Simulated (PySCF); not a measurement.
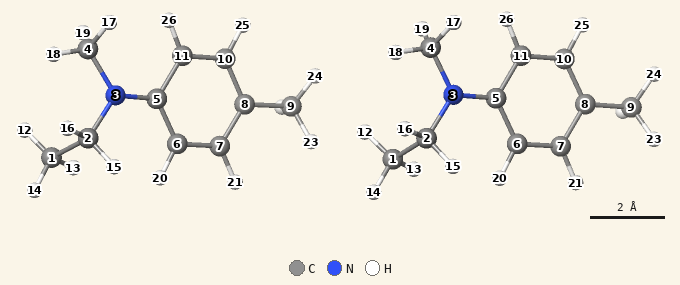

Two geometries of C10H15N, drawn at one scale. One is the start of a relaxation, the other its converged end. The picture is a ball-and-stick view, seen at a tilt.

These are results of PBE0-D3(BJ)/def2-SVP geometry optimisation, gas phase (PySCF 2.14.0, density-fitted response routines), not measurements. 

Q: Which geometry has the lower energy?

A: The right one is the relaxed one. The start comes from GFN2-xTB. Its atoms were then displaced at random by about 0.01 Å. An H atom moves most after the best rigid fit: 0.18 Å. Largest moves by element: H 0.18 Å, C 0.11 Å, N 0.06 Å. Some distances before and after: C–H 1.046 → 1.098 Å, C–H 1.065 → 1.101 Å, C–N 1.470 → 1.437 Å, C–C 1.555 → 1.524 Å. Among the angles between lasting bonds that change: C–N–C 114.1° → 118.4°, H–C–H 111.7° → 107.6°, C–C–H 107.1° → 111.0°. The energy falls by 7.29 kcal/mol in 9 geometry steps. Cost: 6.4 min on 2 threads of AMD EPYC, on a shared host.
